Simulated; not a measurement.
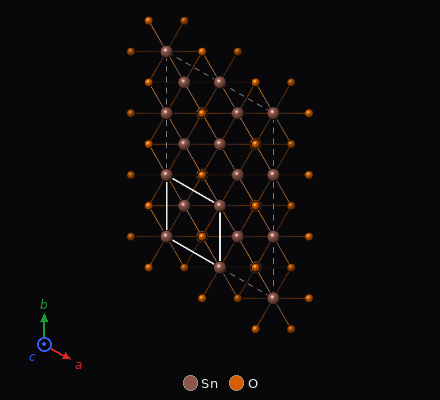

Sn3O2 (R-3m, No. 166): coordinates from a relaxation with DFT PBE, scalar-relativistic, plane waves, PAW; the starting structure was generated, so it need not be a known form of this composition.

```cif
data_structure
_symmetry_space_group_name_H-M 'P 1'
_symmetry_Int_Tables_number 1
_cell_length_a 3.4516
_cell_length_b 3.4516
_cell_length_c 30.5671
_cell_angle_alpha 90.000
_cell_angle_beta 90.000
_cell_angle_gamma 120.000
_cell_volume 315.37
loop_
_atom_site_label
_atom_site_type_symbol
_atom_site_fract_x
_atom_site_fract_y
_atom_site_fract_z
_atom_site_occupancy
Sn1 Sn 0.00000 0.00000 0.00000 1
Sn2 Sn 0.33333 0.66667 0.88105 1
Sn3 Sn 0.00000 0.00000 0.78561 1
O1 O 0.66667 0.33333 0.75379 1
O2 O 0.66667 0.33333 0.91288 1
Sn4 Sn 0.66667 0.33333 0.33333 1
Sn5 Sn 0.00000 0.00000 0.21439 1
Sn6 Sn 0.66667 0.33333 0.11895 1
O3 O 0.33333 0.66667 0.08712 1
O4 O 0.33333 0.66667 0.24621 1
Sn7 Sn 0.33333 0.66667 0.66667 1
Sn8 Sn 0.66667 0.33333 0.54772 1
Sn9 Sn 0.33333 0.66667 0.45228 1
O5 O 0.00000 0.00000 0.42046 1
O6 O 0.00000 0.00000 0.57954 1
```

Q: What will a dark-field STEM-like image along [001] show? The image is simulated as a sum over atoms of Z^1.6, blurred by a 1.14 Å probe (no channelling). The probe carries 15 % of its weight in a tail 2.5 times as wide. The display is stretched by a gamma of 0.65; percentages refer to the linear signal. Shot noise was added.

A: The columns repeat on a hexagonal net with a repeat of 1.99 Å (plane group p6mm). All columns are alike (3 Sn + 2 O). The shortest distance between visible columns is 1.99 Å in projection. Along the beam the structure repeats every 30.57 Å (by the cell; the image doesn't show it).

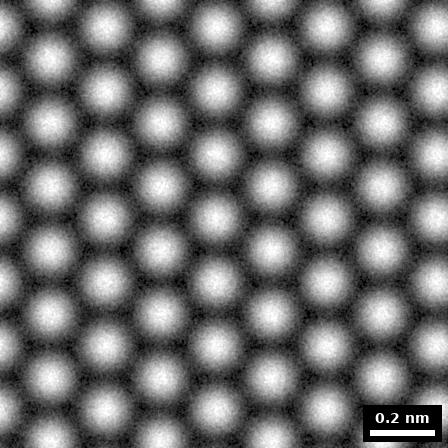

The simulated image.

Time and hardware: the PBE cell relaxation behind this (5 atoms in its input) needed 5.6 min of wall time on one thread (processor not recorded). The program was a development build.
